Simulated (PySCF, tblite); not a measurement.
**C5H13BO3: geometry, infrared bands and NMR shifts**

What infrared bands and NMR shifts should C5H13BO3 (`COB(OC)OC(C)C`) show?

The runs use tblite 0.8.0 and PySCF 2.14.0, with density-fitted response routines of our own; the level of theory stands in each step. All values are computed, except where a source is named. Atoms are numbered from 0 throughout.

### 1 The molecule as given

22 atoms, charge 0, multiplicity 1; geometry from: force field or distance geometry start.

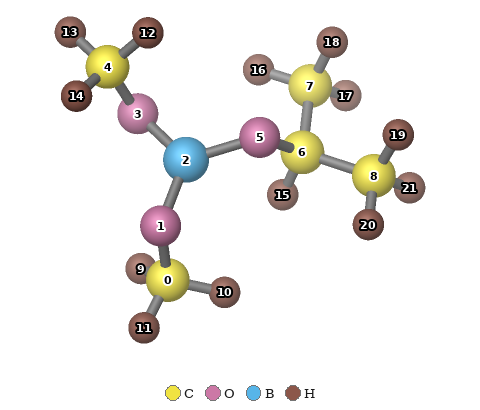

As it starts; carbon yellow, oxygen pink, boron blue, hydrogen brown, atoms numbered; sticks join atoms by distance.

### 2 Relaxing the molecule with GFN2-xTB

The job: settings as JSON, then the geometry in Å.

```
{"job": {"kind": "relax", "xc": "GFN2-xTB", "basis": "xTB"}, "charge": 0, "multiplicity": 1}
C      1.645200     1.889100    -1.148900
O      1.922500     1.222900     0.043100
B      1.087900     0.012900     0.151300
O      1.575900    -1.265600    -0.370200
C      2.292600    -1.915800     0.673200
O     -0.210500     0.073100     0.873300
C     -1.297300     0.174300    -0.024700
C     -1.903900    -1.212500    -0.229900
C     -2.332300     1.109800     0.587900
H      1.768600     1.236500    -2.036600
H      0.610200     2.327300    -1.129000
H      2.343600     2.733900    -1.252700
H      1.637000    -2.139700     1.551600
H      2.672300    -2.884500     0.275400
H      3.180500    -1.311600     0.980800
H     -1.038700     0.594700    -1.010800
H     -1.164800    -1.886800    -0.706400
H     -2.796800    -1.156800    -0.902100
H     -2.220000    -1.656200     0.743100
H     -2.672600     0.735300     1.580500
H     -1.894000     2.126700     0.731900
H     -3.215900     1.212500    -0.086400
```

Launch:

```console
OMP_NUM_THREADS=1 python probes_run.py task.json out
```

One launch serves the whole session: the jobs run in the order shown.

What it wrote:

```text
step      E/eV     max force
  0    -838.37045    3.426
  1    -838.78577    1.980
  2    -838.96807    1.101
  3    -839.00178    0.670
  4    -839.03380    0.351
  5    -839.04669    0.337
  6    -839.08962    0.409
  7    -839.10553    0.352
  8    -839.12708    0.340
  9    -839.15270    0.423
 10    -839.19297    0.650
 11    -839.24463    0.767
 12    -839.31288    0.654
 13    -839.38530    0.630
 14    -839.45100    0.601
 15    -839.51177    0.627
 16    -839.56329    0.620
 17    -839.58647    0.691
 18    -839.62960    0.537
 19    -839.66816    0.373
 20    -839.72539    0.545
 21    -839.77553    0.824
 22    -839.83310    0.771
 23    -839.88761    0.482
 24    -839.92347    0.509
 25    -839.95180    0.514
 26    -839.98260    0.318
 27    -840.01275    0.309
 28    -840.02578    0.271
 29    -840.05093    0.284
 30    -840.06676    0.280
 31    -840.08166    0.325
 32    -840.09457    0.330
 33    -840.11165    0.306
 34    -840.13048    0.285
 35    -840.14732    0.278
 36    -840.16044    0.229
 37    -840.17152    0.230
 38    -840.18293    0.220
 39    -840.19532    0.258
 40    -840.20583    0.234
 41    -840.21435    0.215
 42    -840.22279    0.207
 43    -840.23185    0.242
 44    -840.24052    0.242
 45    -840.24771    0.203
 46    -840.25477    0.214
 47    -840.26348    0.256
 48    -840.27442    0.237
 49    -840.28270    0.163
 50    -840.28823    0.145
 51    -840.29229    0.148
 52    -840.29722    0.183
 53    -840.30321    0.181
 54    -840.30968    0.186
 55    -840.31591    0.190
 56    -840.32220    0.189
 57    -840.32929    0.222
 58    -840.33697    0.313
 59    -840.34413    0.230
 60    -840.34960    0.208
 61    -840.35399    0.188
 62    -840.35733    0.134
 63    -840.36092    0.126
 64    -840.36406    0.111
 65    -840.36674    0.107
 66    -840.36898    0.090
 67    -840.37141    0.114
 68    -840.37457    0.132
 69    -840.37885    0.172
 70    -840.38348    0.166
 71    -840.38820    0.180
 72    -840.39282    0.228
 73    -840.39880    0.204
 74    -840.40381    0.146
 75    -840.40694    0.113
 76    -840.40870    0.111
 77    -840.41023    0.093
 78    -840.41188    0.101
 79    -840.41326    0.061
 80    -840.41409    0.050
 81    -840.41459    0.048
 82    -840.41511    0.057
 83    -840.41572    0.049
 84    -840.41648    0.069
 85    -840.41739    0.076
 86    -840.41845    0.075
 87    -840.41959    0.080
 88    -840.42075    0.073
 89    -840.42193    0.087
 90    -840.42307    0.101
 91    -840.42419    0.094
 92    -840.42531    0.068
 93    -840.42649    0.068
 94    -840.42772    0.076
 95    -840.42896    0.085
 96    -840.43007    0.073
 97    -840.43119    0.080
 98    -840.43207    0.057
 99    -840.43271    0.051
100    -840.43312    0.052
101    -840.43346    0.047
102    -840.43384    0.042
103    -840.43430    0.049
104    -840.43483    0.060
105    -840.43535    0.061
106    -840.43586    0.045
107    -840.43633    0.047
108    -840.43672    0.043
109    -840.43704    0.038
110    -840.43731    0.034
111    -840.43757    0.035
112    -840.43782    0.031
113    -840.43801    0.029
114    -840.43817    0.030
115    -840.43834    0.033
116    -840.43856    0.033
117    -840.43885    0.044
118    -840.43921    0.052
119    -840.43971    0.058
120    -840.44050    0.073
121    -840.44188    0.098
122    -840.44402    0.142
123    -840.44678    0.177
124    -840.44972    0.186
125    -840.45272    0.160
126    -840.45584    0.145
127    -840.45920    0.148
128    -840.46169    0.165
129    -840.46447    0.118
130    -840.46563    0.177
131    -840.46748    0.095
132    -840.46895    0.096
133    -840.47122    0.139
134    -840.47409    0.128
135    -840.47752    0.162
136    -840.47797    0.236
137    -840.48113    0.122
138    -840.48258    0.096
139    -840.48473    0.087
140    -840.48739    0.162
141    -840.49042    0.111
142    -840.49280    0.128
143    -840.49507    0.132
144    -840.49804    0.192
145    -840.50123    0.157
146    -840.50255    0.127
147    -840.50253    0.269
148    -840.50751    0.131
149    -840.50912    0.107
150    -840.51137    0.089
151    -840.51435    0.090
152    -840.51581    0.096
153    -840.51717    0.071
154    -840.51796    0.066
155    -840.51852    0.050
156    -840.51897    0.044
157    -840.51945    0.053
158    -840.51993    0.058
159    -840.52039    0.058
160    -840.52084    0.040
161    -840.52129    0.042
162    -840.52173    0.036
163    -840.52213    0.037
164    -840.52256    0.043
165    -840.52306    0.050
166    -840.52374    0.052
167    -840.52462    0.060
168    -840.52558    0.063
169    -840.52637    0.063
170    -840.52699    0.054
171    -840.52750    0.039
172    -840.52789    0.034
173    -840.52808    0.025
174    -840.52816    0.017
175    -840.52822    0.016
176    -840.52826    0.014
177    -840.52830    0.012
178    -840.52834    0.015
179    -840.52838    0.016
180    -840.52844    0.018
181    -840.52850    0.017
182    -840.52856    0.021
183    -840.52863    0.027
184    -840.52871    0.028
185    -840.52882    0.027
186    -840.52895    0.021
187    -840.52906    0.023
188    -840.52916    0.018
189    -840.52924    0.015
190    -840.52932    0.017
191    -840.52939    0.017
192    -840.52946    0.018
193    -840.52953    0.019
194    -840.52958    0.017
195    -840.52962    0.012
196    -840.52965    0.009
```

Step by step: (not every step is listed)

```
step  energy from step 0 (eV)  largest force (eV/Å)
   0                   0.0000                3.4260
   1                  -0.4153                1.9797
   2                  -0.5976                1.1009
   3                  -0.6313                0.6697
   4                  -0.6634                0.3514
   5                  -0.6762                0.3371
   6                  -0.7192                0.4094
   7                  -0.7351                0.3523
   8                  -0.7566                0.3405
  26                  -1.6122                0.3175
  44                  -1.8701                0.2423
  62                  -1.9869                0.1344
  80                  -2.0436                0.0500
  98                  -2.0616                0.0566
 116                  -2.0681                0.0328
 134                  -2.1036                0.1276
 152                  -2.1454                0.0962
 170                  -2.1565                0.0539
 188                  -2.1587                0.0178
 191                  -2.1589                0.0171
 192                  -2.1590                0.0179
 193                  -2.1591                0.0193
 194                  -2.1591                0.0170
 195                  -2.1592                0.0117
 196                  -2.1592                0.0089
```

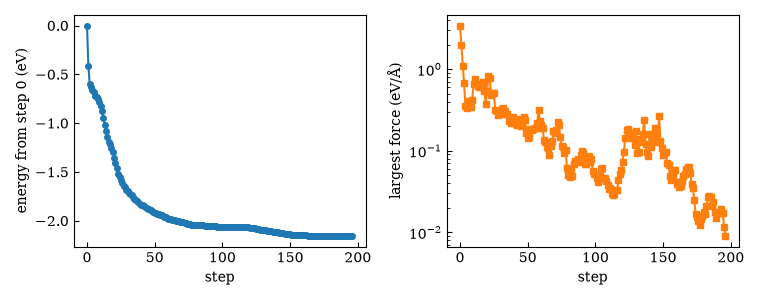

Energy and force, step by step.

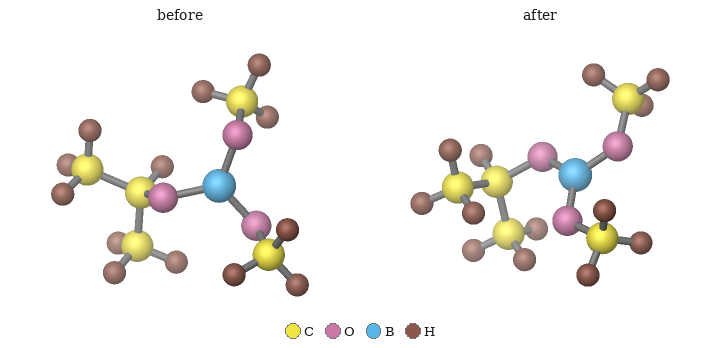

The geometry before (left) and after (right).

Close pairs (by a distance rule), those that changed most:

```
  bond  before (Å)  after (Å)  change (Å)
 B2–O5       1.487      1.358      -0.129
 O1–B2       1.474      1.367      -0.107
 B2–O3       1.464      1.369      -0.095
C7–H17       1.119      1.087      -0.032
C0–H10       1.124      1.092      -0.032
C8–H21       1.116      1.087      -0.029
C8–H20       1.117      1.087      -0.029
C7–H18       1.115      1.086      -0.029
```

The end geometry stands in the next job.

### 3 Vibrational analysis with GFN2-xTB

The job: settings as JSON, then the geometry in Å.

```
{"job": {"kind": "ir", "xc": "GFN2-xTB", "basis": "xTB"}, "charge": 0, "multiplicity": 1}
C      2.119548     1.669408    -1.440526
O      1.995051     0.635905    -0.489872
B      0.771177     0.147515    -0.126235
O      0.718011    -0.860050     0.799150
C      1.900674    -1.383990     1.361610
O     -0.343681     0.682117    -0.688043
C     -1.680934     0.293432    -0.404429
C     -1.931041    -1.161800    -0.792115
C     -2.035731     0.543444     1.059286
H      1.918860     1.288413    -2.445012
H      1.419900     2.480789    -1.230277
H      3.145205     2.034944    -1.383444
H      1.602039    -2.167501     2.058856
H      2.546276    -1.800716     0.585584
H      2.454199    -0.605455     1.890995
H     -2.289156     0.949889    -1.043295
H     -1.664293    -1.322144    -1.833887
H     -2.980167    -1.407978    -0.652318
H     -1.320690    -1.810028    -0.170219
H     -1.426497    -0.094676     1.692806
H     -1.842115     1.581750     1.317394
H     -3.087046     0.326119     1.228337
```

What it wrote:

```text
mode    cm-1     km/mol
  1      30.8      0.16
  2      44.6      0.00
  3      53.6      0.68
  4      89.3      3.67
  5     124.8      2.96
  6     149.6      3.39
  7     156.1      4.24
  8     188.2      0.01
  9     198.6      0.04
 10     224.5      0.23
 11     234.8      0.29
 12     347.9      1.44
 13     414.0      0.41
 14     414.4      2.68
 15     496.1     12.33
 16     577.9    117.27
 17     590.0      6.56
 18     701.1      0.27
 19     878.3      6.45
 20     939.0      2.59
 21     967.5      0.28
 22     982.7     12.64
 23    1041.0     62.44
 24    1096.0     13.13
 25    1129.6      0.78
 26    1130.9      5.95
 27    1144.4      4.93
 28    1145.3     15.27
 29    1153.0     18.66
 30    1166.7     10.52
 31    1179.5      3.41
 32    1229.0    653.15
 33    1248.7    769.30
 34    1313.6     11.78
 35    1332.0     60.98
 36    1386.6     11.94
 37    1397.8      8.28
 38    1402.7     13.86
 39    1408.1      7.14
 40    1461.0      3.61
 41    1462.7      2.65
 42    1472.5      0.72
 43    1480.1      9.62
 44    1481.1      3.72
 45    1482.9      0.74
 46    1487.7      0.71
 47    1499.5      4.88
 48    2874.8     54.60
 49    2946.3     34.61
 50    2951.7     37.28
 51    2966.0     18.54
 52    2967.0     51.65
 53    2986.4     28.26
 54    2987.5     27.86
 55    3037.3      5.52
 56    3040.5     26.75
 57    3040.7     19.08
 58    3043.9     70.07
 59    3058.4      2.88
 60    3062.3     27.76
```

Which atoms move in the most intense modes:

```
cm⁻¹  km/mol                               atoms
 578   117.3                    B2 76 %, O5 10 %
1041    62.4  B2 20 %, C4 20 %, C0 19 %, O3 17 %
1229   653.1           B2 53 %, O1 18 %, O3 12 %
1249   769.3                    B2 54 %, O5 18 %
1332    61.0                            H15 71 %
2875    54.6                            H15 93 %
2967    51.6        H10 47 %, H13 21 %, H14 19 %
3044    70.1                  H17 50 %, H21 34 %
```

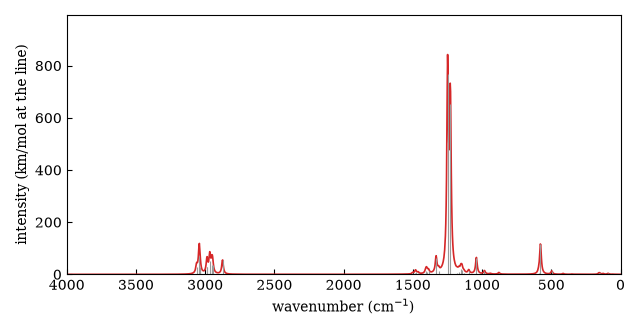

The infrared spectrum from these modes, unscaled. Lines are broadened to a width of 14 cm⁻¹ (Lorentzian).

### 4 Shielding tensors: PBE0/pcSseg-1

Same as in step 3 but for these lines:

```diff
@@ -1,2 +1,2 @@
-{"job": {"kind": "ir", "xc": "GFN2-xTB", "basis": "xTB"}, "charge": 0, "multiplicity": 1}
+{"job": {"kind": "nmr", "xc": "PBE0", "basis": "pcSseg-1"}, "charge": 0, "multiplicity": 1}
 C      2.119548     1.669408    -1.440526
```

With the program's defaults for keys left out, this is: GIAO PBE0/pcSseg-1 NMR shielding, non-relativistic, gas phase.

What it wrote:

```text
coarse grid: 17840 points
cycle   1  E = -448.2069734630  dE =  1.077e+00  |g| = 9.280e-01  |ddm| = 3.833e+00
cycle   2  E = -448.0898023587  dE =  1.172e-01  |g| = 1.247e+00  |ddm| = 1.428e+00
cycle   3  E = -448.3648244757  dE = -2.750e-01  |g| = 8.423e-02  |ddm| = 8.727e-01
cycle   4  E = -448.3659929236  dE = -1.168e-03  |g| = 3.534e-02  |ddm| = 6.929e-02
cycle   5  E = -448.3662852221  dE = -2.923e-04  |g| = 5.150e-03  |ddm| = 2.778e-02
cycle   6  E = -448.3662897662  dE = -4.544e-06  |g| = 2.262e-03  |ddm| = 4.444e-03
final grid: 170712 points
cycle   7  E = -448.4501387388  dE = -4.306e-05  |g| = 1.511e-02  |ddm| = 2.753e-02
cycle   8  E = -448.4501022356  dE =  3.650e-05  |g| = 2.091e-02  |ddm| = 2.040e-02
cycle   9  E = -448.4501821444  dE = -7.991e-05  |g| = 1.579e-03  |ddm| = 1.217e-02
cycle  10  E = -448.4501826441  dE = -4.997e-07  |g| = 2.630e-04  |ddm| = 1.210e-03
cycle  11  E = -448.4501826532  dE = -9.128e-09  |g| = 1.455e-04  |ddm| = 2.582e-04
cycle  12  E = -448.4501826570  dE = -3.772e-09  |g| = 2.404e-05  |ddm| = 1.022e-04
cycle  13  E = -448.4501826571  dE = -1.156e-10  |g| = 5.783e-06  |ddm| = 2.211e-05
converged SCF energy = -448.4501826571

GIAO shielding tensors (ppm)
atom      isotropic    diamagn.    paramagn.     s11        s22        s33       span
  0 C      132.504     243.540    -111.035    106.119    109.313    182.081     75.962
  1 O      265.371     398.016    -132.645    159.849    301.530    334.735    174.886
  2 B       83.941     202.991    -119.050     82.998     83.637     85.187      2.189
  3 O      266.345     400.691    -134.346    169.648    303.057    326.331    156.682
  4 C      133.120     242.302    -109.182    107.451    109.632    182.278     74.827
  5 O      218.399     400.349    -181.950    161.149    200.273    293.776    132.627
  6 C      114.791     241.408    -126.617     86.768     99.979    157.625     70.857
  7 C      162.519     250.909     -88.391    142.485    159.017    186.053     43.568
  8 C      162.529     250.989     -88.460    142.502    159.035    186.051     43.549
  9 H       28.017      29.828      -1.811     24.068     25.645     34.338     10.270
 10 H       27.780      30.614      -2.834     23.516     26.564     33.258      9.742
 11 H       28.002      27.940       0.062     23.557     26.058     34.390     10.833
 12 H       28.012      28.597      -0.585     23.455     26.216     34.365     10.910
 13 H       27.942      29.257      -1.314     23.922     25.692     34.213     10.290
 14 H       27.959      29.327      -1.368     23.982     25.681     34.213     10.230
 15 H       27.438      30.948      -3.510     23.830     26.491     31.993      8.162
 16 H       30.433      31.448      -1.015     26.759     28.128     36.411      9.652
 17 H       30.905      30.113       0.793     26.557     28.511     37.648     11.091
 18 H       29.578      32.801      -3.224     24.909     30.724     33.101      8.192
 19 H       29.572      32.860      -3.288     24.897     30.707     33.112      8.215
 20 H       30.446      31.527      -1.081     26.785     28.149     36.403      9.618
 21 H       30.903      30.161       0.742     26.553     28.512     37.644     11.091
```

Run time: 41 s. Hardware: 1 thread of Arm Neoverse V1, shared host; peak memory 1 GiB.

Shifts follow as δ = σ(reference) − σ, with reference shieldings (ppm) from runs at the same level and on the same kind of geometry: 1H TMS 31.72, 13C TMS 186.9, 17O H2O 336.1, 11B BF3·OEt2 100.1. The references are single molecules in the gas phase, so shifts against H2O, NH3, PH3, H3PO4 or CFCl3 are not on the usual liquid scales and can be off by tens of ppm. Atoms listed in one row are averaged.

```
                       atoms                              environment  σ (ppm)  δ (ppm)  δ scaled to CDCl3
                          C6                       sp3 CH bonded to O    114.8     72.1               68.5
                      C0, C4                methyl carbon bonded to O    132.8     54.1               50.9
                      C7, C8                            methyl carbon    162.5     24.4               21.9
                         H15        hydrogen on an sp3 CH bonded to O    27.44     4.28               4.14
 H9, H10, H11, H12, H13, H14  hydrogen on a methyl carbon bonded to O    27.95     3.77               3.65
H16, H17, H18, H19, H20, H21              hydrogen on a methyl carbon    30.31     1.41               1.44
                          O5                    oxygen bonded to C, B    218.4    117.7                  –
                      O1, O3                    oxygen bonded to C, B    265.9     70.2                  –
                          B2                      boron bonded to 3 O     83.9     16.1                  –
```

The scaled column applies a straight-line fit of computed shieldings to shifts measured in CDCl3 (root-mean-square error 0.16 ppm for H, 1.9 ppm for C).

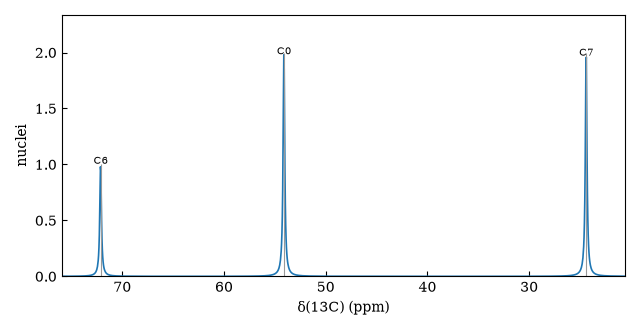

13C lines at the computed shifts, without couplings. Lines are broadened to a width of 0.19 ppm (Lorentzian).

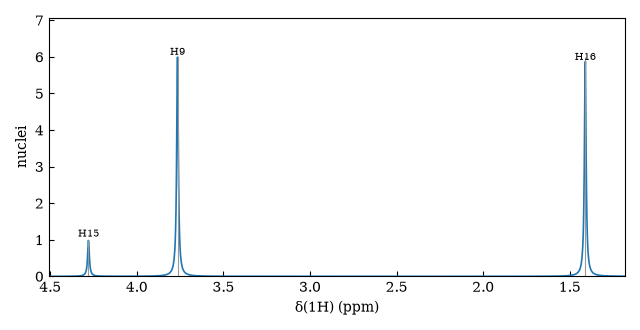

1H lines at the computed shifts, without couplings. Lines are broadened to a width of 0.01 ppm (Lorentzian).

Charges from the same density, by scheme (e):

```
 atoms  Mulliken    IAO  Hirshfeld  ESP fit
C0, C4      0.00  -0.19      -0.04    -0.23
O1, O3     -0.55  -0.43      -0.18    -0.42
    B2      0.70   0.58       0.28     0.96
    O5     -0.53  -0.43      -0.18    -0.64
    C6      0.00   0.11       0.06     0.59
C7, C8     -0.26  -0.44      -0.13    -0.64
```

ESP fit charges:

C0 -0.22; O1 -0.43; B2 0.96; O3 -0.40; C4 -0.24; O5 -0.64; C6 0.59; C7 -0.64; C8 -0.64; H9 0.11; H10 0.11; H11 0.13; H12 0.14; H13 0.10; H14 0.10; H15 0.01; H16 0.15; H17 0.16; H18 0.17; H19 0.17; H20 0.15; H21 0.16

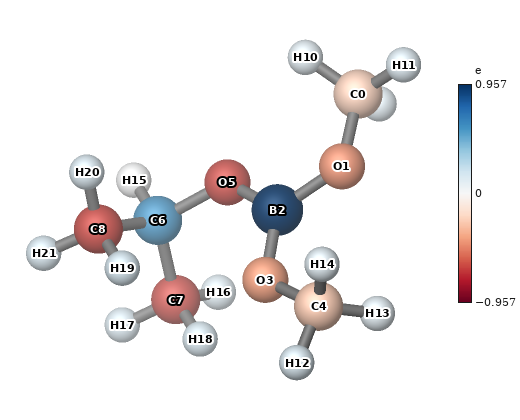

ESP fit charges, as colours on the atoms.

Mayer bond orders: C0–O1 0.89, O1–B2 1.13, B2–O3 1.08, O3–C4 0.89, B2–O5 1.12, O5–C6 0.83, C6–C7 1.04, C6–C8 1.04.

### 5 What came out

| quantity | value |
| --- | --- |
| strongest single infrared mode (GFN2-xTB) | 1249 cm⁻¹, 769 km/mol |
| zero-point energy (GFN2-xTB) | 115.1 kcal/mol |
| 13C shifts against TMS (PBE0/pcSseg-1, means over atoms taken as alike) | 72.1, 54.1, 24.4 ppm |
| 1H shifts against TMS (PBE0/pcSseg-1, means over atoms taken as alike) | 4.28, 3.77, 1.41 ppm |
| 17O shifts against H2O (PBE0/pcSseg-1, means over atoms taken as alike) | 117.7, 70.2 ppm |
| 11B shifts against BF3·OEt2 (PBE0/pcSseg-1) | 16.1 ppm |

The optimisation took 196 steps and gained 2.159 eV; among the close pairs (by a distance rule), B2–O5 changed most, from 1.487 to 1.358 Å. All 60 modes are real, so the xTB geometry is a minimum. The strongest single mode, at 1249 cm⁻¹, moves mainly B2. GFN2-xTB is a fitted tight-binding method: band positions and strengths are rough. Its intensities can rank the bands wrongly. The most deshielded carbon is C6 (sp3 CH bonded to O), at 72.1 ppm: deshielded by the electronegative neighbour. The most deshielded hydrogen is H15 (hydrogen on an sp3 CH bonded to O), at 4.28 ppm: its carbon carries O, which withdraws density. At PBE0/pcSseg-1: The widest tensor belongs to O1, O3: span 166 ppm, with a paramagnetic part of -133 ppm.
